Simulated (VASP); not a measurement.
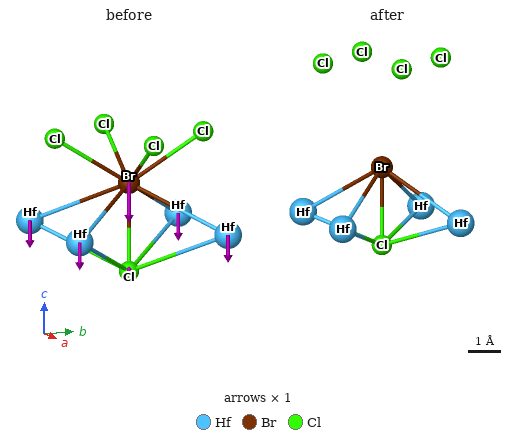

The structure of crystalline HfBr2Cl2 (a generated structure, set up in P4/nmm) before (left) and after (right) a relaxation, at one scale. The purple arrows give the displacements (the part carried along by the change of the cell is left out), at their true length.

Style: ball-and-stick. Shown: the atoms within 4.2 Å of the atom that moves most (axes of the cell of the calculation), slightly off an axis.

The run lets cell and atoms move.

Level of theory: Kohn-Sham DFT of a periodic cell, PBE, VASP PAW PBE potentials, recommended (VASP 6.6.1).

Input file:
```
SYSTEM = HfBr2Cl2
ALGO     = Fast           ! electronic algorithm
EDIFF    = 1E-4           ! SCF threshold, eV
EDIFFG   = -0.08          ! ionic threshold
ENCUT    = 520            ! plane-wave cutoff, eV
GGA      = PE             ! functional
IBRION   = 2              ! ionic algorithm
ISIF     = 3              ! what is computed and relaxed
ISMEAR   = 0              ! smearing method
LASPH    = .True.         ! aspherical terms in the spheres
LCHARG   = .False.        ! write CHGCAR
LREAL    = Auto         
LWAVE    = .False.        ! write WAVECAR
NELM     = 60             ! most SCF steps
NSW      = 24             ! ionic steps
PREC     = Normal         ! precision mode
SIGMA    = 0.15           ! smearing width, eV
```

Run as
```bash
cat potpaw_PBE.64/Hf_pv/POTCAR potpaw_PBE.64/Br/POTCAR potpaw_PBE.64/Cl/POTCAR > POTCAR
mpirun -np 1 vasp_std > vasp.out
```

**Summarise the run.**

The relaxation stopped without meeting its thresholds, so the last structure isn't shown to be converged. Over 23 geometry steps the energy falls by 5.963 eV per cell of the calculation. Largest force component: 1.2 eV/Å at the start, 3.7 eV/Å at the end. Pressure: −2.98 GPa at the start and 0.54 GPa at the end. The largest moves relative to the cell, 1.29 Å, are those of Br atoms. Largest moves by element: Br 1.29 Å, Hf 0.90 Å, Cl 0.16 Å. The drawn cell changes as follows: a = b 4.974 → 3.953 Å (−20.5 %), c 11.869 → 16.509 Å (+39.1 %); the volume changes by −12.2 %. Some distances before and after: Br–Cl 2.925 → 3.958 Å, Cl–Hf 3.784 → 2.932 Å, Cl–Cl 3.517 → 2.795 Å, Br–Hf 3.802 → 3.228 Å. The space group stays P4/nmm (No. 129). The volume changes by over a tenth within one run on a fixed set of plane waves, so the end point should be relaxed again from the new cell. It ran on 1 thread of Intel(R) Xeon(R) Platinum 8488C (Sapphire Rapids), on a shared host.

Limits of the set-up: without a dispersion correction the spacing of layers or molecules that only dispersion holds together is unreliable.

The PBE cell relaxation behind this (10 atoms in its input) lasted 21 min of wall time on one MPI rank of Intel Xeon Platinum 8488C (Sapphire Rapids). The machine was shared, so the time is rough.
